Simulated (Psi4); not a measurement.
**UHF/6-31G(d,p) (sfX2C, density fitting, Cartesian functions, stability analysis check) run of CH4BN− (SMILES [H]/N=C/[BH2-])**

Aim: the vertical ionisation energy of CH4BN− at UHF/6-31G** (sfX2C, density fitting, Cartesian functions, stability analysis check), from 2 runs. 

Program for the calculation: Psi4 1.11.

2 further runs of the same task are left out: 1 that didn't finish, 1 set aside as unsound or not needed.

### 1 The system as given

CH4BN− has 7 atoms, charge -1, and is taken as a doublet. As SMILES, `[H]/N=C/[BH2-]`. The shape is that of a GFN2-xTB optimisation.

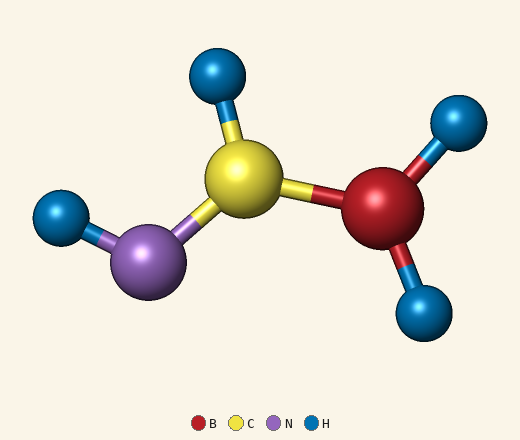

Viewed from a chosen angle; boron red, carbon yellow, nitrogen purple, hydrogen blue.

### 2 The stability of the SCF solution at UHF/6-31G(d,p) (sfX2C, density fitting, Cartesian functions, stability analysis check)

input.dat

```
memory 1600 mb

molecule system {
  -1 2
  B     -0.883400     0.339750    -0.602150
  C      0.302150     0.034770     0.251580
  N      0.909370    -1.151110     0.377660
  H     -1.434550    -0.471460    -1.285810
  H     -1.328490     1.462600    -0.617680
  H      0.727020     0.888520     0.846320
  H      1.707900    -1.103070     1.030090
  symmetry c1
}

set reference uhf
set scf_type df
set stability_analysis check
set relativistic x2c

E = energy("hf/6-31G**")
print_variables()
```

Command:

```sh
$ psi4 input.dat output.dat -n 1
```

output.dat:

```text
Psi4 1.11 release

Relativistic analytic gradients are not implemented yet, re-routing to finite differences.

   => Loading Basis Set <=

    Name: 6-31G**
    Role: ORBITAL
    Keyword: BASIS

         ---------------------------------------------------------
                                   SCF
                              UHF Reference
                        1 Threads,   1525 MiB Core
         ---------------------------------------------------------

  ==> Geometry <==

    Molecular point group: c1
    Full point group: C1

    Geometry (in Angstrom), charge = -1, multiplicity = 2:

       Center              X                  Y                   Z               Mass
    ------------   -----------------  -----------------  -----------------  -----------------
         B           -1.036979493374     0.612112524934    -0.642370950570    11.009305360000
         C            0.148570506626     0.307132524934     0.211359049430    12.000000000000
         N            0.755790506626    -0.878747475066     0.337439049430    14.003074004430
         H           -1.588129493374    -0.199097475066    -1.326030950570     1.007825032230
         H           -1.482069493374     1.734962524934    -0.657900950570     1.007825032230
         H            0.573440506626     1.160882524934     0.806099049430     1.007825032230
         H            1.554320506626    -0.830707475066     0.989869049430     1.007825032230

  Running in c1 symmetry.

  Rotational constants: A =      2.10621  B =      0.32834  C =      0.28406 [cm^-1]
  Rotational constants: A =  63142.65824  B =   9843.40908  C =   8515.85918 [MHz]
  Nuclear repulsion =   56.828101031965019

  Charge       = -1
  Multiplicity = 2
  Electrons    = 23
  Nalpha       = 12
  Nbeta        = 11

  ==> Algorithm <==

  SCF Algorithm Type is DF.
  DIIS enabled.
  MOM disabled.
  Fractional occupation disabled.
  Guess Type is SAD.
  Energy threshold   = 1.00e-06
  Density threshold  = 1.00e-06
  Integral threshold = 1.00e-12

  ==> Primary Basis <==

  Basis Set: 6-31G**
    Blend: 6-31G**
    Number of shells: 30
    Number of basis functions: 65
    Number of Cartesian functions: 65
    Spherical Harmonics?: false
    Max angular momentum: 2

   => Loading Basis Set <=

    Name: (6-31G** AUX)
    Role: JKFIT
    Keyword: DF_BASIS_SCF

   => Loading Basis Set <=

    Name: (6-31G** AUX)
    Role: DECON
    Keyword: BASIS_RELATIVISTIC

  ==> Integral Setup <==

  DFHelper Memory: AOs need 0.013 GiB; user supplied 1.118 GiB.
  SCF_SUBTYPE=INCORE selected. In-core MEM_DF algorithm will be used.
  Using in-core AOs.

  ==> MemDFJK: Density-Fitted J/K Matrices <==

    J tasked:                   Yes
    K tasked:                   Yes
    wK tasked:                   No
    Memory [MiB]:              1144
    Algorithm:                 Core
    Schwarz Cutoff:           1E-12
    Mask sparsity (%):       0.9941
    Fitting Condition:        1E-10

   => Auxiliary Basis Set <=

  Basis Set: (6-31G** AUX)
    Blend: CC-PVDZ-JKFIT
    Number of shells: 108
    Number of basis functions: 343
    Number of Cartesian functions: 343
    Spherical Harmonics?: false
    Max angular momentum: 3

 OEINTS: Using relativistic (X2C) overlap, kinetic, and potential integrals.
         ------------------------------------------------------------
         Spin-Free X2C Integrals at the One-Electron Level (SFX2C-1e)
         ------------------------------------------------------------

  ==> X2C Options <==

    Computational Basis: 6-31G**
    X2C Basis: (6-31G** AUX)
    The X2C Hamiltonian will be computed in the X2C Basis

    Comparing only 65 out of 112 elements of H_Dirac

    The 1-norm of |H_X2C - H_Dirac| is: 24.829638499078

    WARNING: The X2C and Dirac Hamiltonians have substatially different eigenvalues!
             This is probably caused by the recontraction of the basis set.

  Minimum eigenvalue in the overlap matrix is 5.3720858410E-03.
  Reciprocal condition number of the overlap matrix is 8.3239046228E-04.
    Using symmetric orthogonalization.

  ==> Pre-Iterations <==

  SCF Guess: Superposition of Atomic Densities via on-the-fly atomic UHF (no occupation information).

   -------------------------
    Irrep   Nso     Nmo
   -------------------------
     A         65      65
   -------------------------
    Total      65      65
   -------------------------

  ==> Iterations <==

                           Total Energy        Delta E     RMS |[F,P]|

   @DF-UHF iter SAD:  -118.20530455916649   -1.18205e+02   0.00000e+00
   @DF-UHF iter   1:  -119.18441041759451   -9.79106e-01   6.78572e-03 ADIIS/DIIS
   @DF-UHF iter   2:  -119.27810673646876   -9.36963e-02   3.74964e-03 ADIIS/DIIS
   @DF-UHF iter   3:  -119.30469259736395   -2.65859e-02   6.72447e-04 ADIIS/DIIS
   @DF-UHF iter   4:  -119.30736689307524   -2.67430e-03   4.26032e-04 ADIIS/DIIS
   @DF-UHF iter   5:  -119.30861275453832   -1.24586e-03   2.74013e-04 ADIIS/DIIS
   @DF-UHF iter   6:  -119.30978648853880   -1.17373e-03   1.91124e-04 ADIIS/DIIS
   @DF-UHF iter   7:  -119.31059228360833   -8.05795e-04   7.53766e-05 DIIS
   @DF-UHF iter   8:  -119.31071429665511   -1.22013e-04   3.23879e-05 DIIS
   @DF-UHF iter   9:  -119.31073147243768   -1.71758e-05   1.44181e-05 DIIS
   @DF-UHF iter  10:  -119.31073547004070   -3.99760e-06   6.60430e-06 DIIS
   @DF-UHF iter  11:  -119.31073627899312   -8.08952e-07   2.18403e-06 DIIS
   @DF-UHF iter  12:  -119.31073635011403   -7.11209e-08   8.14358e-07 DIIS
  Energy and wave function converged.

    Wavefunction stable under totally symmetric rotations.
    Lowest totally symmetric eigenvalue: 0.118098
    Lowest UHF->UHF stability eigenvalues:
       A 0.118098

    Stability analysis over.

  ==> Post-Iterations <==

   @Spin Contamination Metric:   1.009667267E-01
   @S^2 Expected:                7.500000000E-01
   @S^2 Observed:                8.509667267E-01
   @S   Expected:                5.000000000E-01
   @S   Observed:                5.000000000E-01

    Orbital Energies [Eh]
    ---------------------

    Alpha Occupied:

       1A    -15.341998     2A    -11.006125     3A     -7.303725
       4A     -0.954303     5A     -0.611322     6A     -0.424144
       7A     -0.419018     8A     -0.274689     9A     -0.270794
      10A     -0.221570    11A     -0.180846    12A     -0.025177

    Alpha Virtual:

      13A      0.426381    14A      0.428654    15A      0.509446
      16A      0.545675    17A      0.583295    18A      0.585948
      19A      0.783226    20A      0.849973    21A      0.862879
      22A      0.878996    23A      0.998547    24A      1.076617
      25A      1.091875    26A      1.181571    27A      1.213036
      28A      1.302494    29A      1.321824    30A      1.352256
      31A      1.400673    32A      1.433831    33A      1.470424
      34A      1.533420    35A      1.667401    36A      1.685072
      37A      1.733112    38A      1.914400    39A      2.095321
      40A      2.106784    41A      2.148834    42A      2.246222
      43A      2.340126    44A      2.439233    45A      2.484757
      46A      2.642735    47A      2.775354    48A      2.828500
      49A      2.858341    50A      2.902476    51A      2.909887
      52A      2.972612    53A      3.053722    54A      3.154720
      55A      3.186300    56A      3.232890    57A      3.345113
      58A      3.542891    59A      3.675850    60A      3.840581
      61A      3.877053    62A      4.103740    63A      4.182447
      64A      4.482890    65A      5.045134

    Beta Occupied:

       1A    -15.320837     2A    -11.013672     3A     -7.295376
       4A     -0.909039     5A     -0.588661     6A     -0.413026
       7A     -0.397274     8A     -0.266028     9A     -0.216942
      10A     -0.162904    11A     -0.158225

    Beta Virtual:

      12A      0.352475    13A      0.431852    14A      0.486158
      15A      0.511420    16A      0.561979    17A      0.593302
      18A      0.599729    19A      0.784349    20A      0.856593
      21A      0.883456    22A      0.948756    23A      1.006911
      24A      1.075951    25A      1.079195    26A      1.193564
      27A      1.301082    28A      1.309290    29A      1.323524
      30A      1.363993    31A      1.410550    32A      1.445860
      33A      1.473143    34A      1.538588    35A      1.706735
      36A      1.718031    37A      1.753362    38A      1.934789
      39A      2.130216    40A      2.136511    41A      2.157901
      42A      2.250183    43A      2.349312    44A      2.448580
      45A      2.497368    46A      2.644045    47A      2.783039
      48A      2.835650    49A      2.856891    50A      2.908326
      51A      2.917242    52A      2.976914    53A      3.065995
      54A      3.158168    55A      3.199679    56A      3.233012
      57A      3.352639    58A      3.543173    59A      3.676662
      60A      3.841590    61A      3.881548    62A      4.107566
      63A      4.194374    64A      4.500969    65A      5.038368

    Final Occupation by Irrep:
              A
    DOCC [    11 ]
    SOCC [     1 ]
    NA   [    12 ]
    NB   [    11 ]

  @DF-UHF Final Energy:  -119.31073635011403

   => Energetics <=

    Nuclear Repulsion Energy =             56.8281010319650193
    One-Electron Energy =                -278.5018706644452777
    Two-Electron Energy =                 102.3630332823662314
    Total Energy =                       -119.3107363501140270

  UHF NO Occupations:
  HONO-2 :   10  A 1.9980639
  HONO-1 :   11  A 1.9530496
  HONO-0 :   12  A 1.0000000
  LUNO+0 :   13  A 0.0469504
  LUNO+1 :   14  A 0.0019361
  LUNO+2 :   15  A 0.0011417
  LUNO+3 :   16  A 0.0005759

Computation Completed

Properties will be evaluated at   0.000000,   0.000000,   0.000000 [a0]

Properties computed using the SCF density matrix

 Multipole Moments:

 ------------------------------------------------------------------------------------
     Multipole            Electronic (a.u.)      Nuclear  (a.u.)        Total (a.u.)
 ------------------------------------------------------------------------------------

 L = 1.  Multiply by 2.5417464519 to convert [e a0] to [Debye]
 Dipole X            :          0.9844785            0.1032190            1.0876975
 Dipole Y            :         -1.1567416            1.1681636            0.0114220
 Dipole Z            :          0.4355422            0.4354101            0.8709523
 Magnitude           :                                                    1.3934756

 ------------------------------------------------------------------------------------

	total time  =          1 seconds =       0.02 minutes

  Variable Map:
  ----------------------------------------------------------------------------
  "CURRENT ENERGY"           =>    -119.310736350114
  "CURRENT REFERENCE ENERGY" =>    -119.310736350114
  "DD SOLVATION ENERGY"      =>       0.000000000000
  "HF KINETIC ENERGY"        =>     119.058368534265
  "HF POTENTIAL ENERGY"      =>    -238.369104884379
  "HF TOTAL ENERGY"          =>    -119.310736350114
  "HF VIRIAL RATIO"          =>       2.002119698254
  "NUCLEAR REPULSION ENERGY" =>      56.828101031965
  "ONE-ELECTRON ENERGY"      =>    -278.501870664445
  "PCM POLARIZATION ENERGY"  =>       0.000000000000
  "PE ENERGY"                =>       0.000000000000
  "SCF ITERATION ENERGY"     =>    -119.310736350114
  "SCF ITERATIONS"           =>      12.000000000000
  "SCF TOTAL ENERGY"         =>    -119.310736350114
  "TWO-ELECTRON ENERGY"      =>     102.363033282366

  Array Variable Map:
  ----------------------------------------------------------------------------
  "CURRENT DIPOLE"           =>       1.087697536913 ... 0.870952294543 1 by 3
  "SCF DIPOLE"               =>       1.087697536913 ... 0.870952294543 1 by 3
  "SCF STABILITY EIGENVALUES" =>       0.118098298269 ... 0.118098298269 1 by 1
  "SCF TOTAL ENERGIES"       =>    -118.205304559166 ... -119.310736350114 1 by 13

    Psi4 run time: 0:00:01.19
```

Run time: 2.2 s. Hardware: 1 thread of Intel Xeon at 2.60GHz (Ice Lake), shared host; peak memory 0.2 GiB.

[end of part 1 of 2]
